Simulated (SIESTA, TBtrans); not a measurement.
# Green-function transport: 9 atomic layers of ZnSe(001), Se-terminated, between Fe(100) leads (relaxed at zero bias, lead layers held), part 4 of 4

Aim: how much does the transmission of 9 atomic layers of ZnSe(001), Se-terminated, between Fe(100) leads (relaxed at zero bias, lead layers held) hang on the level of theory, and what does each level cost? The current runs along the third cell vector; the first and last atoms are layers of the leads.

SIESTA 5.4.2 and TBtrans 5.4.2; PBE, numerical atomic orbitals (DZP), PseudoDojo norm-conserving files converted to PSML; other levels are named step by step (the session's first sound run).

So far, conductance (G₀): step 5 (transmission at zero bias, case PBE, DZP, periodic) 0.0102.

**7. Transmission at zero bias, case basis SZP**

This step: PBE, numerical atomic orbitals (SZP), PseudoDojo norm-conserving files converted to PSML; Hamiltonian of the periodic cell between leads' self-energies (TBtrans 5.4.2).

TBT.fdf reads:

```
TS.Voltage 0 eV
TBT.HS DEV.TSHS
%block TBT.k
  12 0 0 0.0
  0 12 0 0.0
  0 0 1 0.0
%endblock TBT.k
%block TBT.Contour.line
  from -1.02 eV to 1.02 eV
  delta 0.04 eV
  method mid-rule
%endblock TBT.Contour.line
TBT.T.Bulk true
TBT.DOS.Gf true
TBT.T.Eig 0
TBT.Elecs.Eta 0.0001 eV
%include DEV.fdf
```

Command:

```
$ OMP_NUM_THREADS=1 mpirun -n 4 tbtrans TBT.fdf > szp.tbt0.out
```

The program printed:

```text
[set-up: chosen lines alone; mixer, timer, moment and ruler lines and repeats of a warning are left out throughout]
                           *  WELCOME TO TBtrans  *
reinit: Reading from file TBT.fdf
reinit: System Label: DEV
tbt: Number of transport k-points = 74
tbt: Electronic temperature (reference)             =  300.0000 K
tbt: No applied bias
tbt:           >> Electrodes <<
tbt: >> Left
tbt:   Chemical shift                               =    0.000000 eV
tbt:   Electronic temperature                       =  300.000000 K
[...]
Right principal cell is perfect!
Region (19): [A]-device
  [ 13 -- 31 ]
  [ 1 -- 12 ]
  [ 13 -- 18 ]
  [ 32 -- 43 ]
  [ 25 -- 31 ]
Region (4): [TRI] device region
tbt: [memory] sum of electrode and sparse: 12.826 MB
tbt: Estimated file size of DEV.TBT_UP.nc: 8.172 MB
[...]
Currents (ensure entire Fermi function window):
Left -> Right, V [V] / I [A]:  0.00000     V /  0.00000     A
Left -> Right, V [V] / P [W]:  0.00000     V /  0.00000     W
[...]
tbt: Estimated file size of DEV.TBT_DN.nc: 8.172 MB
[...]
Currents (ensure entire Fermi function window):
Left -> Right, V [V] / I [A]:  0.00000     V /  0.00000     A
Left -> Right, V [V] / P [W]:  0.00000     V /  0.00000     W
```

Run time: 17 min. Hardware: 4 MPI ranks of Intel Xeon Platinum 8259CL at 2.50GHz (Skylake/Cascade Lake), shared host; peak memory 0.29 GiB.

This step gave:

| Item | Value |
| --- | --- |
| transmission of spin up | 0.001889 |
| transmission of spin down | 0.001046 |
| open channels, spin up | 4.435 |
| open channels, spin down | 1.374 |
| conductance | 0.001403 G₀ |
| conductance per area | 6.79e11 S/m² |

Each spin. Table of transmission by energy, zero at the Fermi level:

```tsv
energy (eV)	up	down
-1.000	0.0135	6.4e-4
-0.960	0.0198	7.1e-4
-0.800	0.00398	0.0302
-0.600	0.00311	7.6e-4
-0.520	0.00517	6.6e-4
-0.400	0.00255	7.9e-4
-0.280	0.00335	0.00175
-0.200	0.00259	5.9e-4
0.000	0.00189	0.00105
0.200	0.00203	2.6e-4
0.400	0.00263	2.0e-4
0.480	0.00317	0.0139
0.600	0.00383	4.0e-4
0.800	0.00633	7.2e-4
1.000	0.0120	0.00352
```

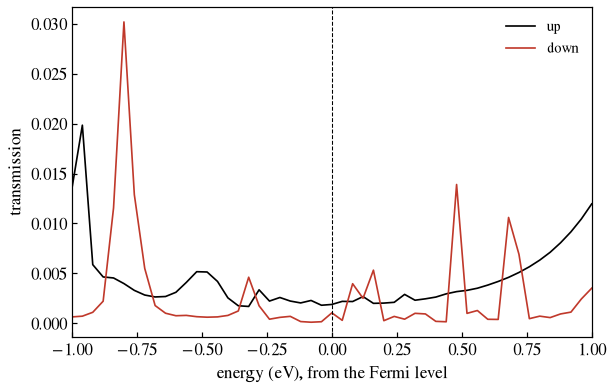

Transmission, plotted against energy.

The conductance is 0.00140 G0, 0.14 times that of the case PBE, DZP, periodic. Per area that is a resistance of 1.47 Ω µm².

**8. The ladder of levels**

This step: transmission of one junction over levels of basis, functional and code, with cost (SIESTA post-processed).

The levels are set side by side. They share one geometry, unless a row names other leads, so they differ by the settings that each row names.

Times from shared hosts. Ladder, by row:

```tsv
level	program	T at E_F, sum over listed spins	conductance (G0)	r.m.s. of T(E) from the first row	core-minutes, all zero-bias steps
PBE, DZP, periodic	TBtrans	0.02016	0.01021	0	557.7
basis SZP	TBtrans	0.002935	0.001403	0.04883	196
```

1e-10 stands for smaller values and for energies where a level's lead has no channel. Transmission against energy, zero at the Fermi level:

```tsv
energy (eV)	PBE, DZP, periodic	basis SZP
-1.000	0.0464	0.0142
-0.880	0.0319	0.00686
-0.760	0.0627	0.0162
-0.640	0.0169	0.00369
-0.520	0.0191	0.00583
-0.400	0.0153	0.00334
-0.280	0.0165	0.00511
-0.160	0.0262	0.00293
-0.040	0.0184	0.00197
0.000	0.0202	0.00294
0.040	0.0213	0.00249
0.160	0.0351	0.00732
0.280	0.0550	0.00331
0.400	0.0610	0.00282
0.520	0.0803	0.00430
0.640	0.125	0.00458
0.760	0.0669	0.00613
0.880	0.0769	0.00900
1.000	0.130	0.0155
```

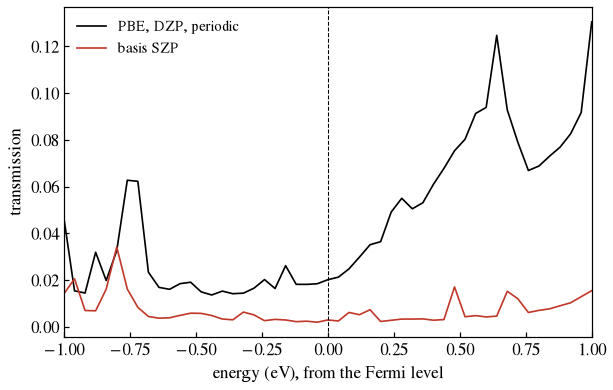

Transmission, plotted against energy.

**9. Summary of results**

```json
{
 "conductance, PBE, DZP, periodic": "0.0102 G₀",
 "conductance, basis SZP": "0.00140 G₀",
 "largest force component left on a free atom in the relaxation shown, at its settings": "0.0726 eV/Å"
}
```

In words: The conductance is 0.0102 G0 by PBE, DZP, periodic and spans 0.00140 (basis SZP) to 0.0102 G0 (PBE, DZP, periodic) over the 2 levels of the ladder counted here; side tests aren't counted. So the choice decides the result. In the case PBE, DZP, periodic the junction passes 0.35 % of what the lead's channels allow. Its spin polarisation (up − down)/(up + down) at the Fermi level is 94 %, and it runs from 73 to 95 % within 0.08 eV. Among rungs that give a conductance the cost spans 196 to 558 core-minutes on shared hosts, where costs within about 30 % count as alike and the number of cycles enters too; no other level comes within 10 % of the conductance by PBE, DZP, periodic. In the case basis SZP T(E), summed over spins, doesn't run one way near the Fermi level; it lies from 0.0020 to 0.0061 within 0.08 eV. The transverse mesh and the energy step were not refined, so the conductance is not shown to be converged. The barrier is strained to the lead's lattice, with one termination and registry; semilocal functionals give it too small a gap. Of the session's 8 records, 1 is not shown: repeated electrode runs and relaxations, cycles of the same form as earlier ones, some side tests of settings, or summaries that rest on unsound runs.

[Logs are printed without paths, hosts, clocks, repeated set-up lines and the standing remarks that a program may print on its own settings, such as how far it seeks lower states.]

[Hosts, paths, dates, database ids (printed as entryN), source tags and the programs' standing remarks are cut or masked in the printed files.]

[The hand estimate by Mott's formula is printed only where it lies within 25 % of the full integral.]
